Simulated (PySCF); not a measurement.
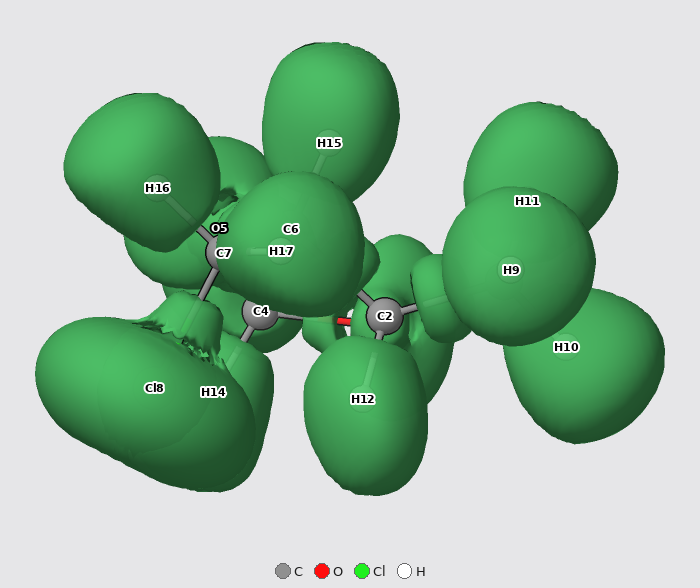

C5H9ClO2. Isosurface of the electron localisation function at 0.75 (green), seen from one side. Core shells and regions of very low density are left out.

Geometry: PBE0-D3(BJ)/def2-SVP.

These are results of CAM-B3LYP/def2-SVPD, SCF density, gas phase (PySCF 2.14.0), not measurements.

```xyz
17

C    -1.9485   -0.2096    0.6218
C    -0.5367    0.2938    0.4630
O    -0.5438    1.6182   -0.0240
C     0.6928    1.7903   -0.6307
O     0.9997    0.5770   -1.2687
C     0.3076   -0.4449   -0.5970
C     1.2511   -1.4990   -0.0577
Cl    2.4265   -0.8390    1.1153
H    -1.9509   -1.2593    0.9526
H    -2.4878    0.3857    1.3719
H    -2.4884   -0.1355   -0.3341
H    -0.0013    0.2566    1.4323
H     0.6221    2.5954   -1.3781
H     1.4783    2.0314    0.1165
H    -0.3593   -0.9590   -1.3179
H     1.8337   -1.9368   -0.8787
H     0.6901   -2.3002    0.4455
```

Q: What do the ELF domains correspond to?

A: The ELF exceeds this value in three regions between bonded C–C atoms (shared pairs), nine regions around hydrogen nuclei, one region on Cl in which the atom's valence shell and bonds are merged and two regions on O in which the atom's valence shell and bonds are merged. Along the contacts the grid gives the following. C–O (1.39 Å): the ELF peaks at about 0.90 between the atoms (a shared but strongly polarised pair). C–C (1.51 Å): the ELF peaks at about 0.95 between the atoms; a shared electron pair.

Cost: the TDDFT CAM-B3LYP/def2-SVPD run behind this (17 atoms in its input) took 3.1 min (wall time) on one thread of Intel Xeon at 2.5 GHz, with a peak memory of 1.2 GiB. The host was shared with other jobs, which can slow a run.
